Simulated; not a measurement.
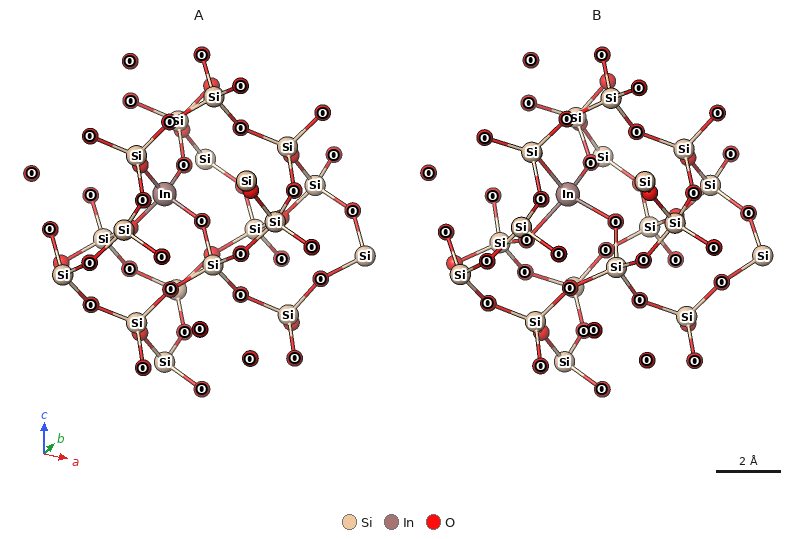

Two geometries of a defect cell of composition Si23InO48, drawn at one scale. One is the start of a relaxation, the other its converged end. A ball-and-stick model of the atoms within 5.8 Å of the atom that moves most (axes of the cell of the calculation (origin shifted)), seen slightly off an axis.

Computed with DFT, PBEsol, PAW, plane waves. (plane-wave cutoff 420 eV; k-point mesh 1 × 1 × 1; mesh shifted by (0.25, 0.25, 0.25); collinear spin; atoms relaxed in a fixed cell; force threshold 0.03 eV/Å; at most 80 steps)

Which geometry has the lower energy?

Answer. Structure B is the relaxed one. The atoms of the start lie slightly off their symmetric places, so part of the fall in energy undoes that. The energy falls by 12.228 eV per cell of the calculation in 7 geometry steps. Largest force component: 19 eV/Å at the start, 0.027 eV/Å at the end. An O atom moves most: 0.55 Å along [3 1 0]. Largest moves by element: O 0.55 Å, Si 0.26 Å, In 0.18 Å. The cell stays as it was. Near-neighbour distances that change, for instance: In–O 1.608 → 2.013 Å, In–O 1.604 → 1.995 Å, In–O 1.658 → 2.010 Å, O–Si 1.544 → 1.616 Å. Bond angles that change, for instance: Si–O–In 145.9° → 125.8°, Si–O–In 142.8° → 126.0°, Si–O–In 143.8° → 128.1°. Cost: 7.8 s on 1 × NVIDIA GB200 with 8 threads of Arm Neoverse-V2, peak memory 1.9 GiB.
